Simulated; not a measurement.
## Frequency calculation, with input and output: ICl

ICl (iodine monochloride), SMILES ClI, computed with HF/3-21G, RHF.

The geometry was optimised with HF/3-21G. Figures and captions count atoms from 1; the log counts them from 0 in places.

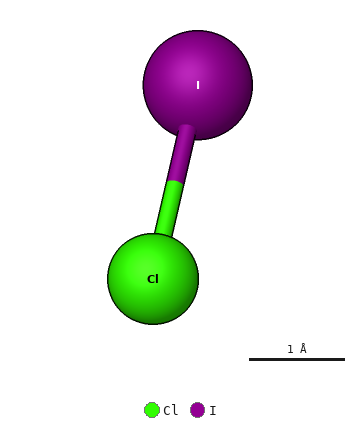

The structure (ball-and-stick view, seen at an oblique angle).

**Input**
```yaml
crystal:
  periodic: [false, false, false]
  atoms:
    - {symbol: Cl, position_ang: [-0.000000, 0.000000, -0.091707]}
    - {symbol: I, position_ang: [0.000000, -0.000000, 2.398227]}
basis:
  gaussian:
    orbitals: 3-21G.json
hamiltonian:
  xc: hf
phonons:
  temperatures: {t_min: 298.15, t_max: 298.15, t_step: 1}
```

Run on 1 thread of Intel Xeon @ 2.60GHz (Ice Lake), 24 GiB of memory available, shared host.

Launched with:
```bash
dft run job.yaml --threads 1 --pin off --max-ram 3480MiB --events-out events.jsonl --progress --plain --runs-dir runs
```

**What the program printed**
```
Functional definition: HF
  name "HF"
  exchange = exact_x
  correlation = 0
590 factors; integrals over basis functions are off by at most 3.7e-5 eV
mean field evaluation 1: about -199870.8010 eV, gradient 1.2e1 eV
mean field evaluation 2: about -199870.8055 eV, gradient 1.2e1 eV
mean field evaluation 4: about -199871.0291 eV, gradient 7.9e-1 eV
mean field evaluation 8: about -199871.0305 eV, gradient 2.4e-5 eV
mean field -199871.03048484 eV, -7345.1248928675 hartree, gradient 6.9e-5 eV, S^2 0.000000; 0 other end points of the search recorded, 0 dependent functions left out
the calculation of the forces begins
reference -199871.03048484 eV, -7345.1248928675 hartree; 35, 35 occupied and 11, 11 virtual orbitals, 590 factors
these checks for a lower state are left out or cut short: stability, starts, cluster_reference, orbital_swaps, neighbouring_geometries, increment
590 factors; integrals over basis functions are off by at most 3.7e-5 eV
mean field evaluation 16: about -199871.0305 eV, gradient 1.5e-6 eV
mean field -199871.03048484 eV, -7345.1248928675 hartree, gradient 4.6e-7 eV, S^2 0.000000; 0 other end points of the search recorded, 0 dependent functions left out
the calculation of the forces begins
reference -199871.03048484 eV, -7345.1248928675 hartree; 35, 35 occupied and 11, 11 virtual orbitals, 590 factors
these checks for a lower state are left out or cut short: stability, starts, cluster_reference, orbital_swaps, neighbouring_geometries, increment
590 factors; integrals over basis functions are off by at most 3.7e-5 eV
mean field -199871.03048484 eV, -7345.1248928675 hartree, gradient 4.6e-7 eV, S^2 0.000000; 0 other end points of the search recorded, 0 dependent functions left out
the calculation of the forces begins
reference -199871.03048484 eV, -7345.1248928675 hartree; 35, 35 occupied and 11, 11 virtual orbitals, 590 factors
these checks for a lower state are left out or cut short: stability, starts, cluster_reference, orbital_swaps, neighbouring_geometries, increment
590 factors; integrals over basis functions are off by at most 3.7e-5 eV
mean field -199871.03048484 eV, -7345.1248928675 hartree, gradient 4.6e-7 eV, S^2 0.000000; 0 other end points of the search recorded, 0 dependent functions left out
the calculation of the forces begins
reference -199871.03048484 eV, -7345.1248928675 hartree; 35, 35 occupied and 11, 11 virtual orbitals, 590 factors
these checks for a lower state are left out or cut short: stability, starts, cluster_reference, orbital_swaps, neighbouring_geometries, increment
590 factors; integrals over basis functions are off by at most 3.7e-5 eV
mean field evaluation 32: about -199871.0256 eV, gradient 6.2e-2 eV
mean field -199871.03048484 eV, -7345.1248928675 hartree, gradient 4.6e-7 eV, S^2 0.000000; 0 other end points of the search recorded, 0 dependent functions left out
the calculation of the forces begins
reference -199871.03048484 eV, -7345.1248928675 hartree; 35, 35 occupied and 11, 11 virtual orbitals, 590 factors
these checks for a lower state are left out or cut short: stability, starts, cluster_reference, orbital_swaps, neighbouring_geometries, increment
590 factors; integrals over basis functions are off by at most 3.7e-5 eV
mean field -199871.03044732 eV, -7345.1248914888 hartree, gradient 1.0e-6 eV, S^2 0.000000; 0 other end points of the search recorded, 0 dependent functions left out
the calculation of the forces begins
reference -199871.03044732 eV, -7345.1248914888 hartree; 35, 35 occupied and 11, 11 virtual orbitals, 590 factors
these checks for a lower state are left out or cut short: stability, starts, cluster_reference, orbital_swaps, neighbouring_geometries, increment
590 factors; integrals over basis functions are off by at most 3.7e-5 eV
mean field -199871.03044090 eV, -7345.1248912529 hartree, gradient 8.8e-7 eV, S^2 0.000000; 0 other end points of the search recorded, 0 dependent functions left out
the calculation of the forces begins
reference -199871.03044090 eV, -7345.1248912529 hartree; 35, 35 occupied and 11, 11 virtual orbitals, 590 factors
these checks for a lower state are left out or cut short: stability, starts, cluster_reference, orbital_swaps, neighbouring_geometries, increment
590 factors; integrals over basis functions are off by at most 3.7e-5 eV
mean field -199871.03048484 eV, -7345.1248928675 hartree, gradient 4.6e-7 eV, S^2 0.000000; 0 other end points of the search recorded, 0 dependent functions left out
the calculation of the forces begins
reference -199871.03048484 eV, -7345.1248928675 hartree; 35, 35 occupied and 11, 11 virtual orbitals, 590 factors
these checks for a lower state are left out or cut short: stability, starts, cluster_reference, orbital_swaps, neighbouring_geometries, increment
590 factors; integrals over basis functions are off by at most 3.7e-5 eV
mean field evaluation 64: about -199871.0305 eV, gradient 1.4e-6 eV
mean field -199871.03048484 eV, -7345.1248928675 hartree, gradient 4.6e-7 eV, S^2 0.000000; 0 other end points of the search recorded, 0 dependent functions left out
the calculation of the forces begins
reference -199871.03048484 eV, -7345.1248928675 hartree; 35, 35 occupied and 11, 11 virtual orbitals, 590 factors
these checks for a lower state are left out or cut short: stability, starts, cluster_reference, orbital_swaps, neighbouring_geometries, increment
590 factors; integrals over basis functions are off by at most 3.7e-5 eV
mean field -199871.03048484 eV, -7345.1248928675 hartree, gradient 4.6e-7 eV, S^2 0.000000; 0 other end points of the search recorded, 0 dependent functions left out
the calculation of the forces begins
reference -199871.03048484 eV, -7345.1248928675 hartree; 35, 35 occupied and 11, 11 virtual orbitals, 590 factors
these checks for a lower state are left out or cut short: stability, starts, cluster_reference, orbital_swaps, neighbouring_geometries, increment
590 factors; integrals over basis functions are off by at most 3.7e-5 eV
mean field -199871.03048484 eV, -7345.1248928675 hartree, gradient 4.6e-7 eV, S^2 0.000000; 0 other end points of the search recorded, 0 dependent functions left out
the calculation of the forces begins
reference -199871.03048484 eV, -7345.1248928675 hartree; 35, 35 occupied and 11, 11 virtual orbitals, 590 factors
these checks for a lower state are left out or cut short: stability, starts, cluster_reference, orbital_swaps, neighbouring_geometries, increment
590 factors; integrals over basis functions are off by at most 3.7e-5 eV
mean field -199871.03044090 eV, -7345.1248912529 hartree, gradient 8.8e-7 eV, S^2 0.000000; 0 other end points of the search recorded, 0 dependent functions left out
the calculation of the forces begins
reference -199871.03044090 eV, -7345.1248912529 hartree; 35, 35 occupied and 11, 11 virtual orbitals, 590 factors
these checks for a lower state are left out or cut short: stability, starts, cluster_reference, orbital_swaps, neighbouring_geometries, increment
590 factors; integrals over basis functions are off by at most 3.7e-5 eV
mean field -199871.03044732 eV, -7345.1248914888 hartree, gradient 1.0e-6 eV, S^2 0.000000; 0 other end points of the search recorded, 0 dependent functions left out
the calculation of the forces begins
reference -199871.03044732 eV, -7345.1248914888 hartree; 35, 35 occupied and 11, 11 virtual orbitals, 590 factors
Total energy: -199871.03048484 eV, -7345.1248928675 hartree
Atom 0 at     0.000000     0.000000    -0.091707 Å, force    -0.000000     0.000000     0.001335 eV/Å
Atom 1 at     0.000000     0.000000     2.398227 Å, force     0.000000    -0.000000    -0.001335 eV/Å
Dipole moment:    -0.000000    -0.000000     0.526751 e Å
Vibrations: 357.63 cm⁻¹, zero-point energy 0.022170 eV
```

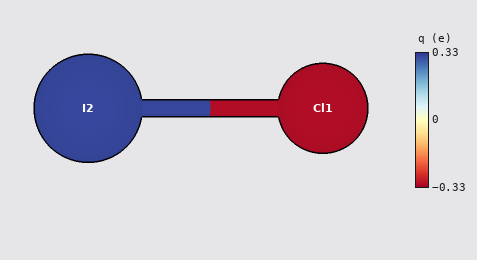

Mulliken charges, as the colour of each atom (ball-and-stick view, seen on its broad side; atoms are numbered from 1 in the order of the input). By element: Cl −0.31 and I +0.31 e.

**Results in brief**

```json
{"quantity": "outcome", "value": "converged"}
{"quantity": "total energy", "value": "−7345.124893 hartree"}
{"quantity": "basis functions", "value": "46"}
{"quantity": "largest force", "value": "0.001 eV/Å"}
{"quantity": "zero-point energy", "value": "0.000815 hartree"}
{"quantity": "dipole moment", "value": "2.53 D"}
{"quantity": "wavenumbers, lowest and highest", "value": "358 cm⁻¹"}
{"quantity": "wall time", "value": "8.1 s"}
{"quantity": "peak memory", "value": "0.12 GiB"}
```
